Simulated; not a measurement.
## (GaAs)2(ZnSe)2 [001] superlattice, started as zinc blende: from the cell to its phonons

Aim: the vibrations of (GaAs)2(ZnSe)2 [001] superlattice, started as zinc blende, their spectra, and whether the structure is stable.

Method: DFT PBEsol, scalar-relativistic, plane waves, PAW.

The structure was built from a prototype and need not be the compound's stable phase.

## Step 1: The starting structure

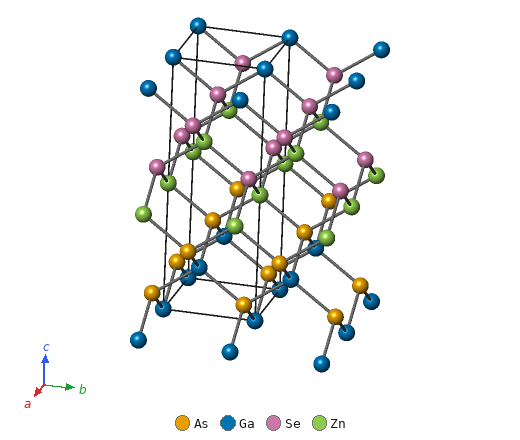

The starting structure, seen slightly off an axis (arsenic orange, gallium blue, selenium pink, zinc green). 2×2×1 cells are drawn. Some periodic images of atoms are drawn too.

## Step 2: Coarse relaxation

The start is far from rest, so a relaxation with loose tolerances brings it close first.

input.yaml reads:

```yaml
crystal:
  lattice:
    - [2.83, 2.83, 0.0]
    - [-2.83, 2.83, 0.0]
    - [0.0, 0.0, 11.32]
  atoms:
    - { symbol: As, position: [0.5, 0.0, 0.125] }
    - { symbol: As, position: [1.0, 0.5, 0.375] }
    - { symbol: Ga, position: [0.0, 0.0, 0.0] }
    - { symbol: Ga, position: [0.5, 0.5, 0.25] }
    - { symbol: Se, position: [0.5, 0.0, 0.625] }
    - { symbol: Se, position: [1.0, 0.5, 0.875] }
    - { symbol: Zn, position: [0.0, 0.0, 0.5] }
    - { symbol: Zn, position: [0.5, 0.5, 0.75] }
kpoints:
  mp_grid: { grid: [6, 6, 2] }
hamiltonian:
  xc: pbesol
scf:
  occupations: { method: gaussian, width: 0.1 }
output:
  forces: true
  stress: true
  eigenvalues: true
relax:
  adjacent_minimum: "off"
  f_tol: 0.05
  max_steps: 80
  cell: { stress_tol: 0.5 }
```

The run is started by

```sh
$ dft run input.yaml --threads 4 --pin off --max-ram 14336MiB --backend cpu --events-out ev --progress --plain --runs-dir out
```

Numbers of over 12 decimals in the logs are rounded to 6 here.

Log:

```text
The last accepted step is kept in <dir> (removed where the run ends without a failure and the disk answers)
Engine: dft, aarch64-unknown-linux-gnu
Pseudopotentials: kind: paw
Pseudopotential: As, paw, valence charge 15, recommended cutoff 420 eV (normal), As.paw
Pseudopotential: Ga, paw, valence charge 13, recommended cutoff 420 eV (normal), Ga.paw
[...]
- [-2.853992, 2.853992, 0]
    - [0, 0, 11.239546]
  atoms:
    - { symbol: As, position: [0.5, 0, 0.126848] }
    - { symbol: As, position: [1.0, 0.500000, 0.377363] }
    - { symbol: Ga, position: [0, 0, 0.00677169] }
    - { symbol: Ga, position: [0.5, 0.5, 0.256258] }
    - { symbol: Se, position: [0.5, 0, 0.625071] }
    - { symbol: Se, position: [1.0, 0.500000, 0.873491] }
    - { symbol: Zn, position: [0, 0, 0.492007] }
    - { symbol: Zn, position: [0.5, 0.5, 0.742191] }
[key lines of the parts left out:]
SCF converged after 4 iterations
Free energy (F): -34526.172925 eV
Fermi energy:    7.935389 eV
P = ⅓ Tr σ = -0.0068 GPa (-0.068 kbar)
```

Elapsed: 60 s, on 4 threads of Arm Neoverse V1, shared host; peak memory 0.77 GiB; 3.8 min of CPU time.

Step by step:

| step | energy less that of the first step (eV) | largest force component (eV/Å) | pressure (GPa) | volume (Å³) |
| --- | --- | --- | --- | --- |
| 1 | 0.0000 | 0.9244 | 0.05 | 181.32 |
| 2 | -0.1060 | 0.2379 | -0.02 | 181.44 |
| 3 | -0.1138 | 0.0508 | -0.02 | 181.47 |
| 4 | -0.1143 | 0.0154 | -0.01 | 181.45 |
| 5* | -0.1144 | 0.0154 | -0.01 | 181.45 |

Relaxation steps marked * repeat the geometry before them on a plane-wave basis chosen anew for their cell, so energy and pressure can jump there.

Forces are held to the 4 operations that the run works with; a distortion that breaks them can't arise in this run.

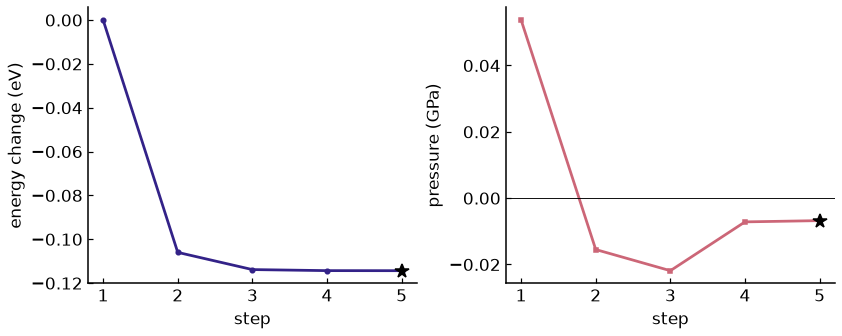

Energy and pressure along the relaxation. Stars mark steps on a basis chosen anew.

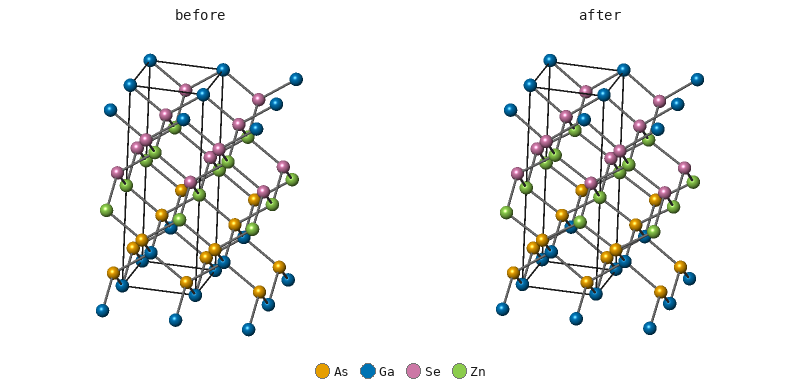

Before and after, at one scale.

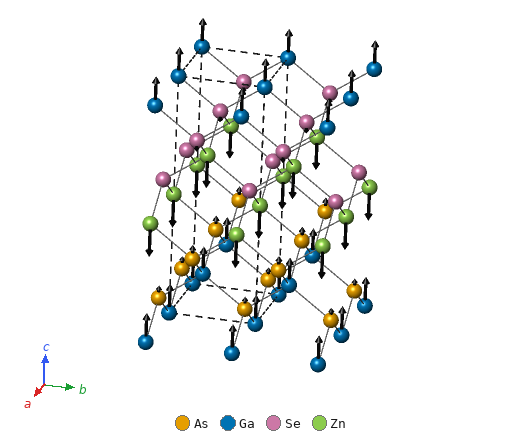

Displacements in the relaxation, exaggerated, measured against the changing cell; the longest in the cell stands for 0.09 Å. 2×2×1 cells are drawn. Some periodic images of atoms are drawn too.

| conventional cell, symmetrised | before | after | change |
| --- | --- | --- | --- |
| a (Å) | 4.002 | 4.000 | -0.1 % |
| b (Å) | 4.002 | 4.036 | +0.8 % |
| c (Å) | 11.320 | 11.240 | -0.7 % |
| volume (Å³/atom) | 22.67 | 22.68 | +0.1 % |

The atoms that moved most (Å, as changes of fractional coordinates times the final cell):

| atom | dx | dy | dz | length |
| --- | --- | --- | --- | --- |
| Zn7 | 0.000 | 0.000 | -0.090 | 0.090 |
| Zn8 | 0.000 | 0.000 | -0.088 | 0.088 |
| Ga3 | 0.000 | 0.000 | 0.076 | 0.076 |
| Ga4 | 0.000 | 0.000 | 0.070 | 0.070 |
| As2 | 0.000 | 0.000 | 0.027 | 0.027 |
| As1 | 0.000 | 0.000 | 0.021 | 0.021 |
| Se6 | 0.000 | 0.000 | -0.017 | 0.017 |

This step gave:

| Property | Result |
| --- | --- |
| pressure | -0.006787 GPa |
| volume per atom | 22.68 Å³ |
| gap on the k-mesh | 0.1848 eV |
| direct gap on mesh | 0.1848 eV |

In this step the volume went from 22.67 to 22.68 Å³/atom.

## Step 3: Relaxation

The cell and atoms are relaxed, since residual forces and stress would shift the frequencies.

input.yaml reads:

```yaml
crystal:
  lattice:
    - [2.8282500051, 2.8282500051, 0.0]
    - [-2.8539917884, 2.8539917884, 0.0]
    - [0.0, 0.0, 11.2395460514]
  atoms:
    - { symbol: As, position: [0.5, 0.0, 0.1268478171] }
    - { symbol: As, position: [1.0, 0.5, 0.3773631166] }
    - { symbol: Ga, position: [0.0, 0.0, 0.0067716886] }
    - { symbol: Ga, position: [0.5, 0.5, 0.2562579988] }
    - { symbol: Se, position: [0.5, 0.0, 0.62507116] }
    - { symbol: Se, position: [1.0, 0.5, 0.8734909411] }
    - { symbol: Zn, position: [0.0, 0.0, 0.492006614] }
    - { symbol: Zn, position: [0.5, 0.5, 0.7421906638] }
kpoints:
  mp_grid: { grid: [8, 8, 4] }
hamiltonian:
  xc: pbesol
scf:
  occupations: { method: gaussian, width: 0.01 }
output:
  forces: true
  stress: true
  eigenvalues: true
  write_density: true
  write_potential: true
  elf: true
  volumetric_format: npy
relax:
  adjacent_minimum: "off"
  f_tol: 0.005
  max_steps: 80
  cell: { stress_tol: 0.05 }
```

Log:

```text
[...]
Crystal: 8 atoms, lattice volume = 181.447 Å³
Basis set: ecut = 420 eV, 3553 PW (Γ), exchange–correlation on 54×54×160 points (8 copies of the dense FFT grid, shifted against one another)
Bands: 68, of which v1, the nominal top of the filled ones, is band 56 counted from 1 (55 counted from 0)
Symmetry: 4 space group operations
[...]
k-points: 75 of 256 (time reversal used)
[...]
SCF iter   1: F=—  HF=-34526.204398 eV  |F-HF|=—  |Δ(HF+E_count)|=         —  Δρ=3.45e-3  dr2=2.67e-2  ethr=1.77e-3  ⟨swp⟩=6.0  Hψ=19302  notcnv=0  defer=2
[...]
SCF iter   9: F=-34526.192532 eV  HF=-34526.192532 eV  |F-HF|=1.62e-8  |Δ(HF+E_count)|=   7.20e-8  Δρ=3.57e-6  dr2=1.65e-8  ethr=8.93e-11  ⟨swp⟩=12.8  Hψ=36355  notcnv=0
SCF 1 converged in 9 iterations: F = -34526.192532 eV  dr2 = 1.65e-8
[...]
relax step   1: F+E_penalty+E_count = -34526.19253172 eV  Δ(F+E_penalty+E_count) = +0.000e0 eV  max|allowed force component| = 1.814e-2 eV/Å  Δτ_max = 0.0000 Å  P = -0.017 GPa  Ω = 181.447 Å³  (9 SCF iters, dr2 threshold 1.00e-7 eV, accepted)
Crystal: 8 atoms, lattice volume = 181.406 Å³
[...]
SCF iter   6: F=-34526.192639 eV  HF=-34526.192639 eV  |F-HF|=4.15e-10  |Δ(HF+E_count)|=   1.83e-9  Δρ=1.22e-6  dr2=2.69e-9  ethr=1.84e-11  ⟨swp⟩=7.0  Hψ=30118  notcnv=0
SCF 2 converged in 6 iterations: F = -34526.192639 eV  dr2 = 2.69e-9
relax step   2: F+E_penalty+E_count = -34526.19263852 eV  Δ(F+E_penalty+E_count) = -1.068e-4 eV  max|allowed force component| = 5.690e-3 eV/Å  Δτ_max = 0.0023 Å  P = -0.004 GPa  Ω = 181.406 Å³  energy of the carried Pulay correction = +1.015e-5 eV  (6 SCF iters, dr2 threshold 2.06e-8 eV, accepted)
Crystal: 8 atoms, lattice volume = 181.400 Å³
[...]
SCF iter   6: F=-34526.192647 eV  HF=-34526.192647 eV  |F-HF|=0.00e0  |Δ(HF+E_count)|=  4.51e-10  Δρ=3.08e-7  dr2=2.60e-10  ethr=1.81e-12  ⟨swp⟩=6.3  Hψ=26499  notcnv=0
SCF 3 converged in 6 iterations: F = -34526.192647 eV  dr2 = 2.60e-10
relax step   3: F+E_penalty+E_count = -34526.19264727 eV  Δ(F+E_penalty+E_count) = -8.748e-6 eV  max|allowed force component| = 2.583e-3 eV/Å  Δτ_max = 0.0006 Å  P = -0.000 GPa  Ω = 181.400 Å³  energy of the carried Pulay correction = +1.169e-5 eV  (6 SCF iters, dr2 threshold 2.02e-9 eV, accepted)
[...]
SCF iter   5: F=-34526.192628 eV  HF=-34526.192628 eV  |F-HF|=1.46e-11  |Δ(HF+E_count)|=  2.11e-10  Δρ=1.33e-7  dr2=2.18e-11  ethr=1.00e-12  ⟨swp⟩=6.1  Hψ=25904  notcnv=0
SCF 4 converged in 5 iterations: F = -34526.192628 eV  dr2 = 2.18e-11
relax step   4: F+E_penalty+E_count = -34526.19262764 eV  Δ(F+E_penalty+E_count) = +1.962e-5 eV  max|allowed force component| = 2.581e-3 eV/Å  Δτ_max = 0.0000 Å  P = -0.000 GPa  Ω = 181.400 Å³  stress off target by 4.34e-3 GPa  SCF on the basis re-selected at this cell (its energy is not comparable with the rows above)  (5 SCF iters)
basis re-selected at this cell: Δ(F+E_penalty+E_count) = +1.962e-5 eV, ΔP = +0.000 GPa vs the last step (what re-selecting the basis moved, of the pressure what is left beyond the Pulay correction that the steps carried, after the strain that the cell walked since its last selection, with what the two solves' SCF thresholds leave and, on support functions, any second-order correction that the steps lacked; it is no m [...]
SCF converged after 5 iterations
Free energy (F): -34526.192628 eV
[...]
Internal energy: -34526.192628 eV  (E = F + TS)
E sigma→0 (E₀):  -34526.192628 eV
Fermi energy:    7.923945 eV
[...]
--- Forces (eV/Å), atoms counted from 1 ---
  atom   1  As     0.00000000     0.00000000     0.00039640
  atom   2  As     0.00000000    -0.00000000     0.00036180
  atom   3  Ga    -0.00000000     0.00000000    -0.00061431
  atom   4  Ga    -0.00000000     0.00000000    -0.00016303
  atom   5  Se     0.00000000    -0.00000000     0.00198950
  atom   6  Se     0.00000000     0.00000000     0.00201359
  atom   7  Zn    -0.00000000    -0.00000000    -0.00140196
  atom   8  Zn    -0.00000000    -0.00000000    -0.00258141
  max |Σ_I F_I| component: 5.87e-7 eV/Å
--- Stress (GPa, compression-positive) ---
       -0.000018       0.004322      -0.000000
        0.004322      -0.000018      -0.000000
       -0.000000      -0.000000      -0.000693
  P = ⅓ Tr σ = -0.0002 GPa (-0.002 kbar)
--- Band table (eV; the first three rows and the last of 75) ---
  k-point 0: bands = [... 52 lower, 5.9401, 7.3064, 7.3898, 7.8339, 8.0140, 9.1202, 9.3247, 10.2563, ... 8 higher]
  k-point 1: bands = [... 52 lower, 6.2959, 6.6120, 7.2666, 7.7454, 8.6255, 9.1536, 9.3616, 10.1027, ... 8 higher]
  k-point 2: bands = [... 52 lower, 6.3064, 6.5609, 7.0861, 7.6492, 8.9515, 9.1997, 9.6308, 9.9868, ... 8 higher]
  k-point 74: bands = [... 52 lower, 4.6070, 4.8315, 5.2160, 5.4144, 9.8925, 9.9223, 10.1698, 10.5725, ... 8 higher]
--- Relaxed structure (3 steps of the walk, 3 accepted, 1 SCFs on fresh bases) ---
[...]
cell:  # Å, volume = 181.3998 Å³
    - [2.826156, 2.826156, 4.615179820409496e-19]
    - [-2.851868, 2.851868, -4.651266463015489e-19]
    - [1.8329200613290766e-18, 0, 11.253333]
  atoms:
    - { symbol: As, position: [0.5, 0, 0.126854] }
    - { symbol: As, position: [1.000000, 0.500000, 0.377453] }
    - { symbol: Ga, position: [0, 0, 0.00662312] }
    - { symbol: Ga, position: [0.5, 0.5, 0.256212] }
    - { symbol: Se, position: [0.5, 2.0076688673415431e-19, 0.625150] }
    - { symbol: Se, position: [1.000000, 0.500000, 0.873488] }
    - { symbol: Zn, position: [0, 0, 0.492095] }
    - { symbol: Zn, position: [0.5, 0.5, 0.742126] }
```

The job ended after 2 min (4 threads; peak memory 1.1 GiB; 8.1 min of CPU time).

The steps of the relaxation:

| step | energy less that of the first step (eV) | largest force component (eV/Å) | pressure (GPa) | volume (Å³) |
| --- | --- | --- | --- | --- |
| 1 | 0.0000 | 0.0181 | -0.02 | 181.45 |
| 2 | -0.0001 | 0.0057 | 0.00 | 181.41 |
| 3 | -0.0001 | 0.0026 | 0.00 | 181.40 |
| 4* | -0.0001 | 0.0026 | 0.00 | 181.40 |

Relaxation steps marked * repeat the geometry before them on a plane-wave basis chosen anew for their cell, so energy and pressure can jump there.

The run keeps the 4 symmetry operations that it works with, so distortions that break them were not tested.

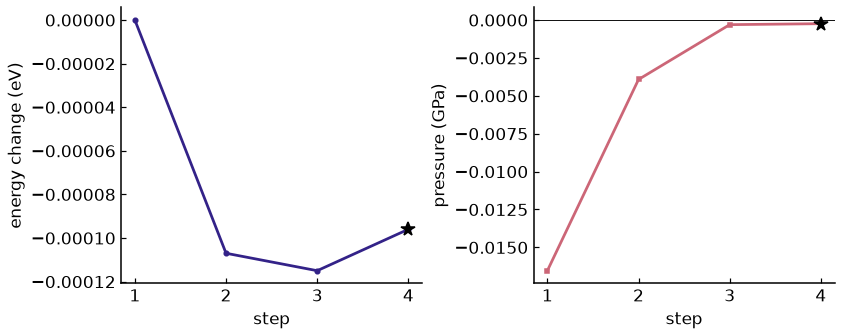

Energy and pressure along the relaxation. Stars mark steps on a basis chosen anew.

| conventional cell, symmetrised | before | after | change |
| --- | --- | --- | --- |
| a (Å) | 4.000 | 3.997 | -0.1 % |
| b (Å) | 4.036 | 4.033 | -0.1 % |
| c (Å) | 11.240 | 11.253 | +0.1 % |
| volume (Å³/atom) | 22.68 | 22.67 | -0.0 % |

This step gave:

* pressure: -2.43e-4 GPa
* gap on the k-mesh: 0.1802 eV
* volume per atom: 22.67 Å³
* direct gap on mesh: 0.1802 eV

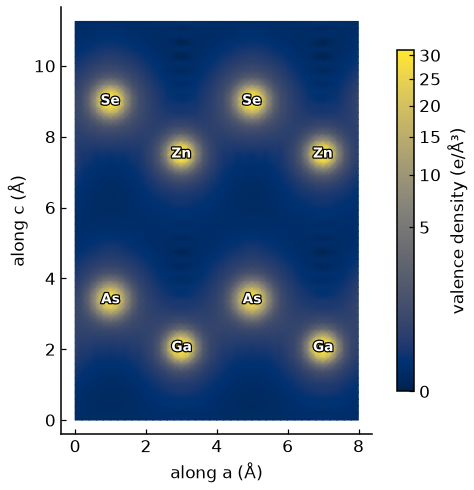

Valence density in the ac plane at fractional y = 0.000, with atoms of As and Ga and Se and Zn within 0.2 Å of it. It is the smooth field of the valence electrons, not physical close to the nuclei. The map starts off the cell's origin, so that atoms lie inside it. The colour scale is stretched toward low values.

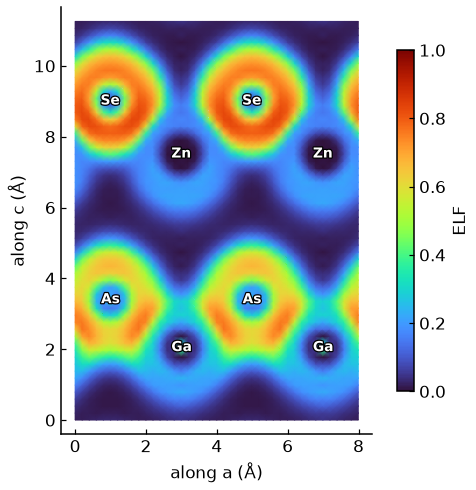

ELF in the ac plane at fractional y = 0.000, with atoms of As and Ga and Se and Zn within 0.2 Å of it. It is the smooth field of the valence electrons, not physical close to the nuclei. The map starts off the cell's origin, so that atoms lie inside it.

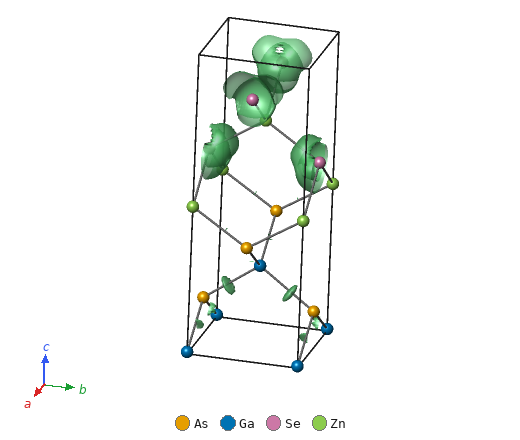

Surface of ELF = 0.76.

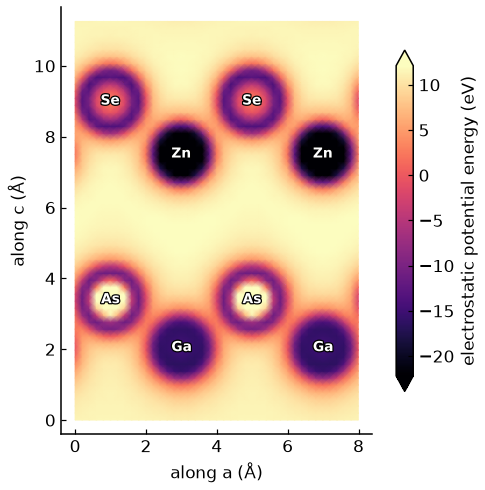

Electrostatic potential energy in the ac plane at fractional y = 0.000, with atoms of As and Ga and Se and Zn within 0.2 Å of it. With pseudopotentials it is smooth inside the atoms' cores, unlike the true potential. The map starts off the cell's origin, so that atoms lie inside it.

In this step the volume went from 22.68 to 22.67 Å³/atom.

## Step 4: Relaxing to small forces for the phonons

Phonons need a cell at rest on their own settings, so the relaxation is repeated with tight tolerances on forces and stress on the k mesh and occupations of the first response run.

input.yaml, the sections that differ from step 3:

```yaml
crystal:
  lattice:
    - [2.8261563231, 2.8261563231, 0.0]
    - [-2.8518683874, 2.8518683874, 0.0]
    - [0.0, 0.0, 11.2533328183]
  atoms:
    - { symbol: As, position: [0.5, 0.0, 0.1268535184] }
    - { symbol: As, position: [1.0, 0.5, 0.3774526038] }
    - { symbol: Ga, position: [0.0, 0.0, 0.0066231205] }
    - { symbol: Ga, position: [0.5, 0.5, 0.2562121021] }
    - { symbol: Se, position: [0.5, 0.0, 0.6251500744] }
    - { symbol: Se, position: [1.0, 0.5, 0.8734880201] }
    - { symbol: Zn, position: [0.0, 0.0, 0.4920946859] }
    - { symbol: Zn, position: [0.5, 0.5, 0.7421258746] }
relax:
  adjacent_minimum: "off"
  f_tol: 0.001
  max_steps: 60
  cell: { stress_tol: 0.01 }
# kpoints, hamiltonian, scf, output: as in step 3
```

Log:

```text
[...]
Crystal: 8 atoms, lattice volume = 181.400 Å³
Basis set: ecut = 420 eV, 3553 PW (Γ), exchange–correlation on 54×54×160 points (8 copies of the dense FFT grid, shifted against one another)
Bands: 68, of which v1, the nominal top of the filled ones, is band 56 counted from 1 (55 counted from 0)
Symmetry: 4 space group operations
[...]
k-points: 75 of 256 (time reversal used)
[...]
- [-2.851858, 2.851858, 0.0]
    - [0.0, 0.0, 11.253224]
  atoms:
    - { symbol: As, position: [0.5, 0.0, 0.126860] }
    - { symbol: As, position: [1.0, 0.500000, 0.377453] }
    - { symbol: Ga, position: [0, 0, 0.0066262] }
    - { symbol: Ga, position: [0.5, 0.500000, 0.256212] }
    - { symbol: Se, position: [0.5, 0.0, 0.625161] }
    - { symbol: Se, position: [1.0, 0.500000, 0.873505] }
    - { symbol: Zn, position: [0, 0, 0.492080] }
    - { symbol: Zn, position: [0.5, 0.500000, 0.742104] }
[key lines of the parts left out:]
SCF converged after 6 iterations
Free energy (F): -34526.192628 eV
Fermi energy:    7.923731 eV
P = ⅓ Tr σ = 0.0002 GPa (0.002 kbar)
```

Wall time 2 min (4 threads); peak memory 1.1 GiB.

Little changed from the start: no atom moved by 0.005 Å and no cell edge by 0.1 %.

Numbers from this step:

- pressure: 1.76e-4 GPa
- gap on the k-mesh: 0.1806 eV
- direct gap on mesh: 0.1806 eV

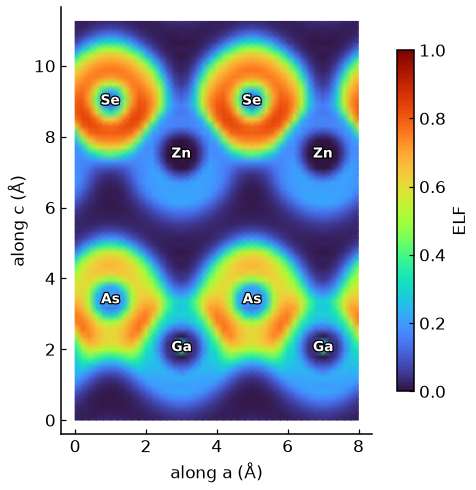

ELF in the ac plane at fractional y = 0.000, with atoms of As and Ga and Se and Zn within 0.2 Å of it. It is the smooth field of the valence electrons, not physical close to the nuclei. The map starts off the cell's origin, so that atoms lie inside it.

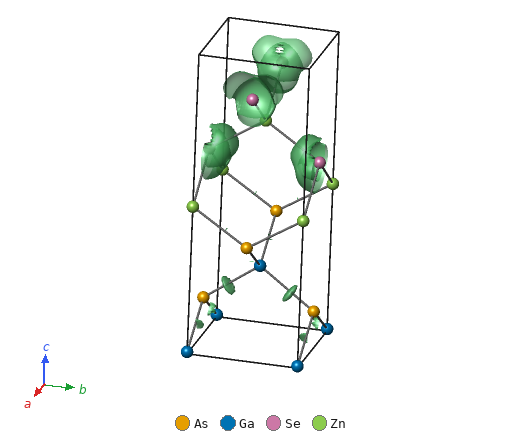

Surface of ELF = 0.76.

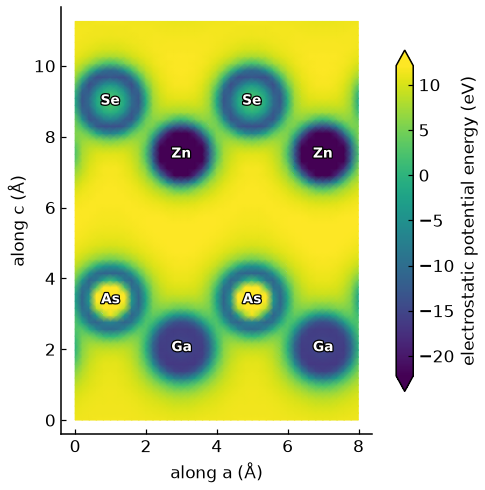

Electrostatic potential energy in the ac plane at fractional y = 0.000, with atoms of As and Ga and Se and Zn within 0.2 Å of it. With pseudopotentials it is smooth inside the atoms' cores, unlike the true potential. The map starts off the cell's origin, so that atoms lie inside it.

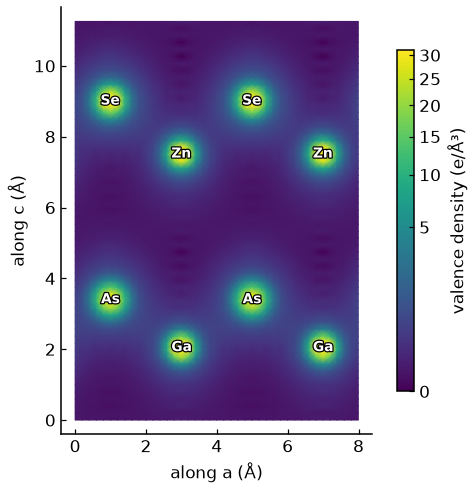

Valence density in the ac plane at fractional y = 0.000, with atoms of As and Ga and Se and Zn within 0.2 Å of it. It is the smooth field of the valence electrons, not physical close to the nuclei. The map starts off the cell's origin, so that atoms lie inside it. The colour scale is stretched toward low values.

The largest force component left is 0.14 meV/Å and the pressure is 0.000 GPa, within the tolerances set. The cell now holds 22.67 Å³/atom.

(Continued in part 2 of 2.)

[Logs are printed without paths, hosts, clocks, repeated set-up lines and the standing remarks that a program may print on its own settings, such as how far it seeks lower states.]

[Hosts, paths, dates, database ids (printed as entryN), source tags and the programs' standing remarks are cut or masked in the printed files.]
